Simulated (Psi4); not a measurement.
**C2H6O2 (ethylene glycol) at HF/STO-3G**

Aim: the energy change on altering one bond length of C2H6O2 (ethylene glycol) at HF/STO-3G, from 2 runs. 

Program for the calculation: Psi4 1.11.

## (1) The structure to begin with

The species is C2H6O2 (10 atoms), meant as a singlet with charge 0. As SMILES, `OCCO`. Geometry: relaxed at PBE0-D4/def2-TZVP. This is a higher conformer, about 11 kJ/mol above the lowest found by a separate search.

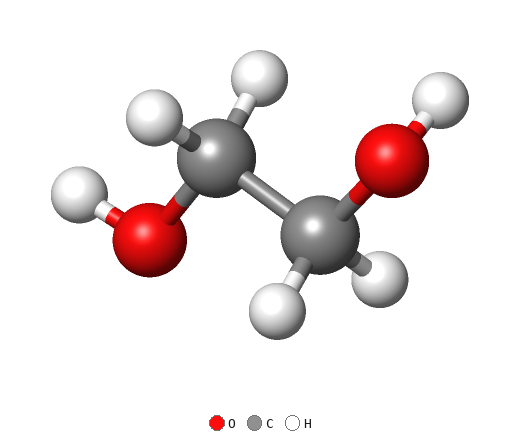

Viewed from a chosen angle; oxygen red, carbon grey, hydrogen white.

## (2) Energy and gradient at HF/STO-3G

File c2h6o2.in:

```
memory 1.6 GB

molecule geom {
  0 1
  O
  C 1 1.41056
  C 2 1.514098 1 107.62417
  O 3 1.409914 2 111.78173 1 -179.70203
  H 1 0.959002 2 108.86231 3 175.41062
  H 2 1.097721 1 111.99871 5 55.65729
  H 2 1.101481 6 107.71618 1 122.57575
  H 3 1.097618 4 112.04905 2 123.14057
  H 3 1.091834 8 107.48727 4 -116.83034
  H 4 0.960239 3 108.5172 9 171.81446
  symmetry c1
  no_reorient
  no_com
}

set {
  basis STO-3G
  puream true
  e_convergence 1e-09
  d_convergence 1e-08
  scf_type pk
}

gradient("hf")
```

Command:

```sh
$ psi4 -n 1 c2h6o2.in c2h6o2.out
```

c2h6o2.out:

```text
[...]
  Running in c1 symmetry.
[...]
  Nuclear repulsion =  130.713649854671758
[...]
  Multiplicity = 1
[...]
  Nalpha       = 17
  Nbeta        = 17
[...]
    Number of basis functions: 26
[...]
   @RHF iter   1:  -225.85048600014997   -2.88044e+00   1.42973e-02 ADIIS/DIIS
[...]
   @RHF iter  10:  -225.95214471403250   -4.83169e-13   4.26254e-09 DIIS
[...]
    Orbital Energies [Eh]
    ---------------------
    Doubly Occupied:
       1A    -20.257789     2A    -20.255307     3A    -11.095799
       4A    -11.093300     5A     -1.302432     6A     -1.286495
       7A     -0.948493     8A     -0.795225     9A     -0.649788
      10A     -0.620592    11A     -0.564678    12A     -0.548986
      13A     -0.501393    14A     -0.422959    15A     -0.405248
      16A     -0.358645    17A     -0.351167
[...]
  @RHF Final Energy:  -225.95214471403250
   => Energetics <=
    Nuclear Repulsion Energy =            130.7136498546717576
    One-Electron Energy =                -570.4149931191707310
    Two-Electron Energy =                 213.7491985504664740
    Total Energy =                       -225.9521447140324995
[...]
 Multipole Moments:
 ------------------------------------------------------------------------------------
     Multipole            Electronic (a.u.)      Nuclear  (a.u.)        Total (a.u.)
 ------------------------------------------------------------------------------------
 L = 1.  Multiply by 2.5417464519 to convert [e a0] to [Debye]
 Dipole X            :         -0.2180496            0.6209002            0.4028505
 Dipole Y            :         -0.4068303            1.0862101            0.6793798
 Dipole Z            :         -0.0332639            0.0290034           -0.0042605
 Magnitude           :                                                    0.7898504
[...]
  -Total Gradient:
     Atom            X                  Y                   Z
    ------   -----------------  -----------------  -----------------
       1       -0.003015705417     0.046892681350     0.016352917517
       2       -0.001377072823    -0.036535966379    -0.002288104723
       3       -0.008930099731     0.023920819442     0.003319045917
       4        0.043587853015     0.021326234170    -0.016561675139
       5        0.002843073155    -0.040134977737     0.002166673634
       6       -0.001458845508    -0.000952654516    -0.001049324905
       7        0.002977508351    -0.000206981306    -0.000985072226
       8        0.000828471229    -0.000359073253     0.001123462313
       9        0.000892424820     0.000556799275     0.001055246124
      10       -0.036347607090    -0.014506881045    -0.003133168514
[...]
```

Wall time 1.6 s (1 thread of Intel Xeon Platinum 8488C (Sapphire Rapids), shared host); peak memory 0.18 GiB.

## (3) The distorted shape: a single-point energy at HF/STO-3G

File job.inp:

```
memory 1600 mb

molecule {
  O     -1.843291     0.047061     0.077916
  C     -0.492091     0.449061     0.029616
  C      0.314009    -0.556339     0.824516
  O      1.686109    -0.232339     0.839416
  H     -2.379991     0.710561    -0.359584
  H     -0.344291     1.447061     0.462216
  H     -0.009800     0.482600    -1.318200
  H      0.132709    -1.563339     0.427216
  H     -0.020191    -0.548639     1.863916
  H      2.038409    -0.356539    -0.045184
  units angstrom
  symmetry c1
  no_reorient
  no_com
}

set globals {
  basis STO-3G
  puream true
  e_convergence 1e-09
  d_convergence 1e-08
  scf_type pk
}

energy('scf')
```

Command:

```sh
$ psi4 job.inp job.out -n 1
```

job.out:

```text
[...]
  Running in c1 symmetry.
[...]
  Nuclear repulsion =  129.480753384762949
[...]
  Multiplicity = 1
[...]
  Nalpha       = 17
  Nbeta        = 17
[...]
    Number of basis functions: 26
[...]
   @RHF iter   1:  -225.79315530039148   -2.99971e+00   1.44843e-02 DIIS/ADIIS
[...]
   @RHF iter  11:  -225.89702542717083   -1.70530e-13   2.34110e-09 DIIS
[...]
    Orbital Energies [Eh]
    ---------------------
    Doubly Occupied:
       1A    -20.267870     2A    -20.255265     3A    -11.105799
       4A    -11.095579     5A     -1.305037     6A     -1.288361
       7A     -0.940702     8A     -0.776125     9A     -0.650547
      10A     -0.601519    11A     -0.554170    12A     -0.543857
      13A     -0.487267    14A     -0.421008    15A     -0.405162
      16A     -0.352543    17A     -0.339317
[...]
  @RHF Final Energy:  -225.89702542717083
   => Energetics <=
    Nuclear Repulsion Energy =            129.4807533847629486
    One-Electron Energy =                -567.9753012969060819
    Two-Electron Energy =                 212.5975224849723304
    Total Energy =                       -225.8970254271708313
[...]
 Multipole Moments:
 ------------------------------------------------------------------------------------
     Multipole            Electronic (a.u.)      Nuclear  (a.u.)        Total (a.u.)
 ------------------------------------------------------------------------------------
 L = 1.  Multiply by 2.5417464519 to convert [e a0] to [Debye]
 Dipole X            :          5.3153568           -5.4974079           -0.1820511
 Dipole Y            :          3.9965725           -3.6928782            0.3036942
 Dipole Z            :        -26.1085515           25.4996393           -0.6089122
 Magnitude           :                                                    0.7043770
[...]
```

Wall time 1.4 s (1 thread of Intel Xeon Platinum 8488C (Sapphire Rapids), shared host); peak memory 0.18 GiB.

## (4) What came out

At HF/STO-3G:

| quantity | value |
| --- | --- |
| first shape: total energy | -225.95214 Eh |
| first shape: dipole moment | 2.01 D |
| first shape: HOMO energy | -9.56 eV |
| first shape: LUMO energy | 14.44 eV |
| first shape: HOMO–LUMO gap | 24.00 eV |
| first shape: largest force on an atom | 2.637 eV/Å |
| distorted shape: total energy | -225.89703 Eh |
| distorted shape: dipole moment | 1.79 D |
| distorted shape: HOMO energy | -9.23 eV |
| distorted shape: LUMO energy | 11.44 eV |
| distorted shape: HOMO–LUMO gap | 20.67 eV |
| energy change with the C2–H7 bond stretched from 1.101 to 1.432 Å | 1.500 eV |

With the C2–H7 bond stretched from 1.101 to 1.432 Å the energy rises by 1.50 eV (145 kJ/mol). The first shape isn't relaxed at this level, so the change isn't measured from a minimum. The minimal basis adds a large error of its own. The largest force (first shape) is 2.64 eV/Å: the shape isn't a stationary point for this species at this level.
